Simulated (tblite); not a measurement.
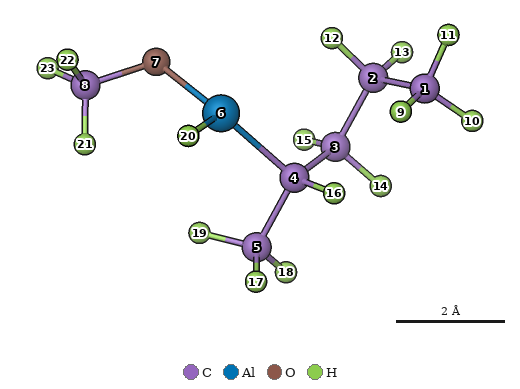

Figure 1. The structure as given in the input (ball-and-stick view, seen at a tilt; atoms are numbered from 1 in the order of the input). Sticks mark near contacts.

# Run report: C$_{6}$H$_{15}$AlO, geometry relaxation

System: C$_{6}$H$_{15}$AlO.
Method: GFN2-xTB geometry optimisation, gas phase (tblite 0.8.0).

It belongs to a series of runs on one base structure; here: H on C replaced by nPr.

The program's output:
```
step      E/eV     max force
  0    -697.33866    2.481
  1    -697.69024    1.648
  2    -697.84540    0.602
  3    -697.89646    0.727
  4    -697.95548    0.746
  5    -697.98420    0.460
  6    -698.01458    0.444
  7    -698.03615    0.411
  8    -698.05955    0.366
  9    -698.07840    0.362
 10    -698.09684    0.309
 11    -698.11703    0.370
 12    -698.14545    0.534
 13    -698.19154    0.588
 14    -698.25515    0.600
 15    -698.31623    0.612
 16    -698.41197    0.652
 17    -698.48340    0.698
 18    -698.53987    0.619
 19    -698.58982    0.417
 20    -698.62687    0.425
 21    -698.65772    0.395
 22    -698.69083    0.399
 23    -698.72043    0.349
 24    -698.74078    0.267
 25    -698.75144    0.251
 26    -698.75974    0.262
 27    -698.76797    0.210
 28    -698.77530    0.147
 29    -698.78109    0.146
 30    -698.78419    0.164
 31    -698.78849    0.181
 32    -698.79070    0.132
 33    -698.79248    0.076
 34    -698.79412    0.086
 35    -698.79603    0.100
 36    -698.79779    0.109
 37    -698.79938    0.096
 38    -698.80093    0.079
 39    -698.80258    0.104
 40    -698.80417    0.099
 41    -698.80554    0.088
 42    -698.80673    0.071
 43    -698.80788    0.076
 44    -698.80904    0.099
 45    -698.81012    0.102
 46    -698.81120    0.080
 47    -698.81255    0.103
 48    -698.81434    0.140
 49    -698.81642    0.120
 50    -698.81849    0.104
 51    -698.82041    0.100
 52    -698.82233    0.100
 53    -698.82432    0.105
 54    -698.82621    0.103
 55    -698.82795    0.089
 56    -698.82961    0.097
 57    -698.83112    0.103
 58    -698.83230    0.082
 59    -698.83326    0.079
 60    -698.83428    0.070
 61    -698.83557    0.103
 62    -698.83695    0.086
 63    -698.83805    0.087
 64    -698.83879    0.067
 65    -698.83932    0.067
 66    -698.83970    0.052
 67    -698.83995    0.030
 68    -698.84016    0.041
 69    -698.84045    0.060
 70    -698.84088    0.077
 71    -698.84137    0.058
 72    -698.84171    0.041
 73    -698.84196    0.032
 74    -698.84226    0.063
 75    -698.84269    0.077
 76    -698.84317    0.056
 77    -698.84354    0.039
 78    -698.84383    0.037
 79    -698.84413    0.055
 80    -698.84453    0.061
 81    -698.84492    0.038
 82    -698.84525    0.044
 83    -698.84557    0.047
 84    -698.84602    0.075
 85    -698.84660    0.081
 86    -698.84716    0.052
 87    -698.84755    0.046
 88    -698.84780    0.037
 89    -698.84809    0.052
 90    -698.84848    0.055
 91    -698.84886    0.036
 92    -698.84915    0.039
 93    -698.84942    0.039
 94    -698.84973    0.048
 95    -698.85012    0.047
 96    -698.85044    0.037
 97    -698.85065    0.034
 98    -698.85081    0.030
 99    -698.85101    0.037
100    -698.85131    0.039
101    -698.85161    0.032
102    -698.85179    0.025
103    -698.85188    0.017
104    -698.85193    0.016
105    -698.85199    0.016
106    -698.85206    0.014
107    -698.85210    0.017
108    -698.85214    0.016
109    -698.85219    0.015
110    -698.85224    0.015
111    -698.85229    0.014
112    -698.85233    0.015
113    -698.85238    0.017
114    -698.85246    0.021
115    -698.85258    0.026
116    -698.85272    0.028
117    -698.85286    0.028
118    -698.85297    0.022
119    -698.85307    0.025
120    -698.85314    0.024
121    -698.85318    0.013
122    -698.85322    0.015
123    -698.85325    0.013
124    -698.85330    0.018
125    -698.85335    0.020
126    -698.85340    0.014
127    -698.85343    0.012
128    -698.85346    0.013
129    -698.85349    0.014
130    -698.85351    0.011
131    -698.85353    0.008
```

Trajectory as extended XYZ (Å, eV, eV/Å), 5 of the 132 frames kept, from step=0 to step=131:
```
23
Properties=species:S:1:pos:R:3:forces:R:3 step=0 energy=-697.33866
C    -2.8197    0.7372   -0.2279   -2.1440   0.6040  -0.5050
C    -1.8517    0.7148    0.8974    0.6140   0.6540   1.7240
C    -1.0505   -0.5830    1.0080   -1.9980  -0.3830   0.2800
C    -0.2839   -0.7849   -0.2594   -0.0600  -0.1530  -0.5230
C     0.5175   -2.0809   -0.1783    0.8520  -0.0150  -0.5100
Al    0.9677    0.6640   -0.7007    1.9780   1.1600   0.9480
O     2.1271    1.4060    0.5460   -1.4700  -1.0070  -1.4860
C     3.4577    1.1577    0.1610    0.3190   0.4830  -0.7520
H    -2.3726    0.5906   -1.2184   -0.1590  -0.0850   0.3940
H    -3.6464    0.0036   -0.0351    0.7860   0.3890  -0.4430
H    -3.3363    1.7386   -0.2601    0.4820  -0.8220  -0.0070
H    -1.1475    1.5684    0.7527    0.1020  -0.2700   0.0990
H    -2.3924    0.9103    1.8682    0.4080  -0.1540  -0.8120
H    -1.8298   -1.4005    1.0400    0.6230   0.4280   0.3810
H    -0.4559   -0.6446    1.9289   -0.0120   0.2210  -0.3720
H    -1.0185   -0.9183   -1.0767    0.1340  -0.0410   0.2330
H     0.5482   -2.4638   -1.2233    0.3140  -0.2600   0.9530
H     0.0309   -2.7852    0.5227    0.4940   0.1580  -0.5680
H     1.5623   -1.8187    0.1518   -0.9050  -0.7670  -0.1350
H     1.5624    0.6694   -2.1963   -0.2950   0.1630   0.4960
H     3.5411    0.1535   -0.3139    0.3170   0.3540   0.5150
H     3.7302    1.8832   -0.6428    0.1200  -0.3290   0.4700
H     4.1555    1.3095    1.0121   -0.5020  -0.3280  -0.3800
23
Properties=species:S:1:pos:R:3:forces:R:3 step=33 energy=-698.79248
C    -2.9115    0.8614   -0.1718    0.0010  -0.0350  -0.0470
C    -1.8184    0.7551    0.8843   -0.0330   0.0490  -0.0130
C    -1.1083   -0.5940    0.9460   -0.0190   0.0380   0.0090
C    -0.3118   -0.9293   -0.3225    0.0060   0.0060   0.0080
C     0.4922   -2.2199   -0.0986   -0.0150  -0.0340  -0.0030
Al    0.9447    0.5093   -0.9886    0.0220   0.0420  -0.0320
O     2.4281    0.8618   -0.3583   -0.0450   0.0310  -0.0010
C     3.6839    1.2014    0.1589   -0.0400   0.0080   0.0130
H    -2.4901    0.8312   -1.1731    0.0620  -0.0190  -0.0360
H    -3.6241    0.0466   -0.0736   -0.0130  -0.0500   0.0320
H    -3.4543    1.7991   -0.0622    0.0400  -0.0140   0.0030
H    -1.0598    1.5276    0.6808    0.0460   0.0030   0.0180
H    -2.2630    0.9648    1.8597    0.0390   0.0290   0.0590
H    -1.8377   -1.3856    1.1470   -0.0470   0.0070  -0.0240
H    -0.4217   -0.5666    1.7981    0.0290  -0.0190  -0.0140
H    -1.0351   -1.1244   -1.1289   -0.0220  -0.0210   0.0080
H     0.9232   -2.5648   -1.0380    0.0530   0.0050  -0.0190
H    -0.1300   -3.0226    0.2995   -0.0380  -0.0020   0.0440
H     1.3065   -2.0367    0.6037    0.0040  -0.0600   0.0020
H     0.6273    1.2326   -2.3013   -0.0210   0.0620  -0.0200
H     4.3843    0.3741    0.0204   -0.0190  -0.0050   0.0000
H     4.0750    2.0850   -0.3506   -0.0170  -0.0140  -0.0190
H     3.5961    1.4211    1.2249    0.0280  -0.0070   0.0320
23
Properties=species:S:1:pos:R:3:forces:R:3 step=66 energy=-698.83970
C    -2.7684    0.8584   -0.2260    0.0250   0.0080  -0.0010
C    -1.6800    0.7776    0.8358   -0.0110   0.0090  -0.0180
C    -1.0428   -0.6017    0.9507   -0.0020   0.0130  -0.0170
C    -0.2999   -1.0063   -0.3365   -0.0070  -0.0500   0.0140
C     0.4711   -2.3136   -0.0959   -0.0050  -0.0110   0.0060
Al    0.7906    0.5922   -0.9441    0.0020   0.0030  -0.0030
O     2.2745    0.9553   -0.3264   -0.0040  -0.0130   0.0010
C     3.5518    1.2260    0.1734   -0.0090  -0.0040   0.0060
H    -2.3355    0.7386   -1.2181    0.0000  -0.0070   0.0080
H    -3.5138    0.0798   -0.0720    0.0250   0.0180   0.0050
H    -3.2675    1.8245   -0.1882    0.0050  -0.0090   0.0040
H    -0.8759    1.4924    0.5701    0.0080  -0.0030   0.0290
H    -2.0869    1.0821    1.8035   -0.0040  -0.0100   0.0010
H    -1.8098   -1.3434    1.1994   -0.0010   0.0120  -0.0130
H    -0.3271   -0.5812    1.7798   -0.0090  -0.0060  -0.0210
H    -1.0621   -1.2247   -1.0991   -0.0140  -0.0040  -0.0060
H     0.9516   -2.6565   -1.0123   -0.0230   0.0170   0.0080
H    -0.2010   -3.1012    0.2527    0.0320   0.0070   0.0120
H     1.2464   -2.1722    0.6575   -0.0090   0.0080  -0.0170
H     0.2984    1.5120   -2.0712   -0.0040  -0.0040   0.0020
H     4.2033    0.3644    0.0109    0.0200   0.0030  -0.0060
H     3.9785    2.0943   -0.3336   -0.0100   0.0030  -0.0040
H     3.4997    1.4301    1.2454   -0.0060   0.0170   0.0090
23
Properties=species:S:1:pos:R:3:forces:R:3 step=98 energy=-698.85081
C    -2.6607    0.9230   -0.2500   -0.0080   0.0000   0.0060
C    -1.6304    0.7639    0.8564    0.0010   0.0000   0.0220
C    -1.0607   -0.6455    0.9501    0.0050  -0.0010  -0.0100
C    -0.3386   -1.0614   -0.3457    0.0130   0.0120  -0.0180
C     0.4814   -2.3351   -0.0945    0.0020   0.0000  -0.0020
Al    0.7283    0.5596   -0.9554   -0.0190  -0.0030   0.0120
O     2.2061    0.9283   -0.3256   -0.0120   0.0020   0.0040
C     3.4689    1.2583    0.1744    0.0040   0.0010  -0.0020
H    -2.1918    0.7888   -1.2243    0.0110   0.0080   0.0050
H    -3.4528    0.1857   -0.1382   -0.0030  -0.0140  -0.0080
H    -3.1097    1.9132   -0.2185    0.0160   0.0120  -0.0010
H    -0.7806    1.4473    0.6567   -0.0150   0.0110  -0.0100
H    -2.0702    1.0553    1.8132    0.0020   0.0040   0.0220
H    -1.8605   -1.3551    1.1881   -0.0040   0.0150  -0.0180
H    -0.3450   -0.6721    1.7781    0.0040   0.0060  -0.0080
H    -1.1125   -1.3174   -1.0841    0.0050   0.0030   0.0030
H     0.8626   -2.7364   -1.0325    0.0040  -0.0060  -0.0030
H    -0.1264   -3.1031    0.3869    0.0000  -0.0210  -0.0020
H     1.3330   -2.1230    0.5520    0.0020  -0.0030   0.0120
H     0.2337    1.5128   -2.0542   -0.0100  -0.0280  -0.0030
H     4.1585    0.4232    0.0286    0.0010   0.0060   0.0000
H     3.8583    2.1350   -0.3481    0.0090  -0.0020   0.0080
H     3.4044    1.4817    1.2426   -0.0070   0.0000  -0.0090
23
Properties=species:S:1:pos:R:3:forces:R:3 step=131 energy=-698.85353
C    -2.6235    0.9552   -0.2404    0.0000   0.0010   0.0010
C    -1.6065    0.7612    0.8730   -0.0020   0.0000  -0.0010
C    -1.0624   -0.6598    0.9482   -0.0030  -0.0010  -0.0010
C    -0.3401   -1.0787   -0.3469    0.0040  -0.0040   0.0010
C     0.4785   -2.3531   -0.0901    0.0020  -0.0050   0.0010
Al    0.7143    0.5376   -0.9787   -0.0020  -0.0010   0.0030
O     2.1781    0.9425   -0.3397    0.0030  -0.0010   0.0020
C     3.4320    1.2851    0.1738    0.0000   0.0020   0.0000
H    -2.1409    0.8376   -1.2108   -0.0020  -0.0070   0.0020
H    -3.4257    0.2248   -0.1571    0.0040   0.0010   0.0000
H    -3.0586    1.9512   -0.1937    0.0020   0.0020   0.0010
H    -0.7465    1.4359    0.6872   -0.0030  -0.0040   0.0000
H    -2.0472    1.0434    1.8327    0.0020   0.0050  -0.0020
H    -1.8789   -1.3544    1.1714   -0.0020  -0.0010   0.0010
H    -0.3528   -0.7096    1.7800    0.0000  -0.0020  -0.0050
H    -1.1130   -1.3358   -1.0864    0.0010   0.0020   0.0030
H     0.8934   -2.7379   -1.0210   -0.0060   0.0020   0.0000
H    -0.1378   -3.1345    0.3592   -0.0040   0.0050  -0.0030
H     1.3071   -2.1464    0.5876   -0.0010  -0.0010  -0.0040
H     0.2229    1.4329   -2.1254   -0.0010  -0.0030  -0.0010
H     4.1304    0.4554    0.0391   -0.0010   0.0070   0.0040
H     3.8216    2.1633   -0.3461    0.0020   0.0010   0.0030
H     3.3507    1.5111    1.2401    0.0050   0.0020  -0.0040
```

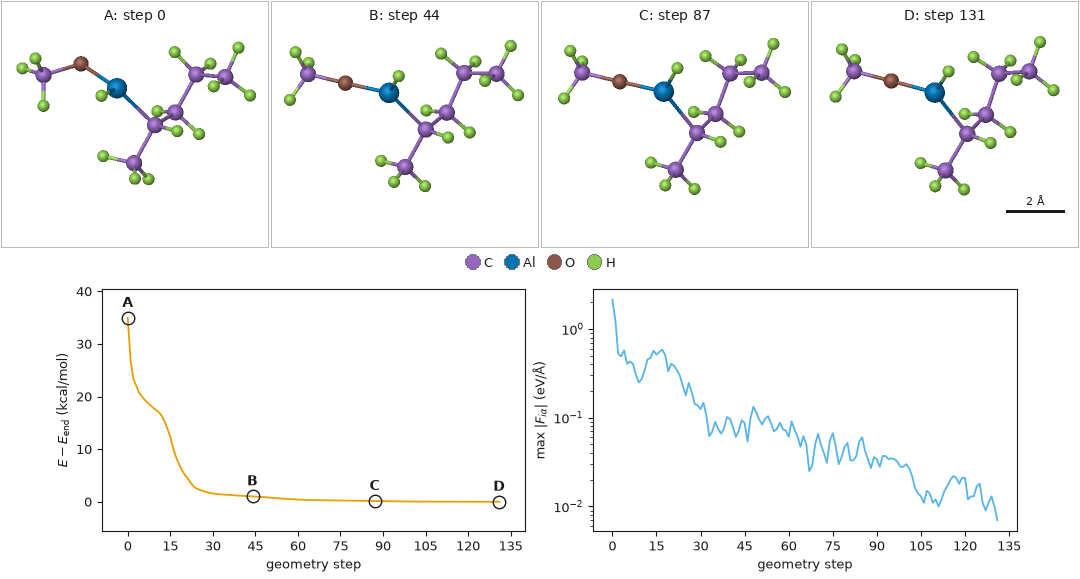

Figure 2. Frames of the relaxation (ball-and-stick view, seen at a tilt) above the curves, on which the letters mark them (steps are counted from 0).

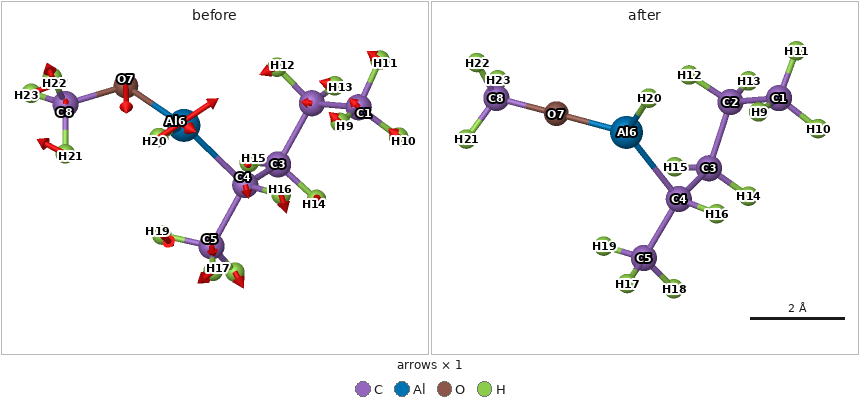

Figure 3. Before (left) and after (right) the relaxation, at one scale (ball-and-stick view, seen at a tilt). The red arrows give the displacements, at true length. H20 moves most after the best rigid fit: 1.54 Å. By element the largest moves are H 1.54 Å, O 1.00 Å, Al 0.40 Å, C 0.31 Å. Among the contacts that change: Al6–O7 1.857 → 1.648 Å, Al6–H20 1.610 → 1.536 Å, C4–Al6 1.965 → 2.031 Å, C3–C4 1.495 → 1.541 Å. Among the angles that change: Al6–O7–C8 109.6° → 178.7°, C5–C4–Al6 107.7° → 115.8°, C3–C4–Al6 114.7° → 106.8°. After 131 geometry steps the energy has fallen by 34.9 kcal/mol. The largest force component goes from 2.1 to 0.007 eV/Å. (Atoms are counted from 1 in the order of the input.)

This output came from the following input.

Input file:
```
{"job": {"kind": "relax", "xc": "GFN2-xTB", "basis": "xTB"}, "charge": 0, "multiplicity": 1}
C     -2.819700     0.737200    -0.227900
C     -1.851700     0.714800     0.897400
C     -1.050500    -0.583000     1.008000
C     -0.283900    -0.784900    -0.259400
C      0.517500    -2.080900    -0.178300
Al     0.967700     0.664000    -0.700700
O      2.127100     1.406000     0.546000
C      3.457700     1.157700     0.161000
H     -2.372600     0.590600    -1.218400
H     -3.646400     0.003600    -0.035100
H     -3.336300     1.738600    -0.260100
H     -1.147500     1.568400     0.752700
H     -2.392400     0.910300     1.868200
H     -1.829800    -1.400500     1.040000
H     -0.455900    -0.644600     1.928900
H     -1.018500    -0.918300    -1.076700
H      0.548200    -2.463800    -1.223300
H      0.030900    -2.785200     0.522700
H      1.562300    -1.818700     0.151800
H      1.562400     0.669400    -2.196300
H      3.541100     0.153500    -0.313900
H      3.730200     1.883200    -0.642800
H      4.155500     1.309500     1.012100
```

The first line tells a small driver script what to run in tblite; the rest is the geometry in Å.

Launched with:
```bash
OMP_NUM_THREADS=1 python <driver script> task.json out
```

Results in brief:

- outcome: converged
- total energy: −698.8535 eV
- hardware: 1 CPU thread, shared host
- wall time: 0.93 s
- peak memory: 0.18 GiB

Hardware used: one thread of Intel Xeon 6975P-C. The machine was shared with other jobs.
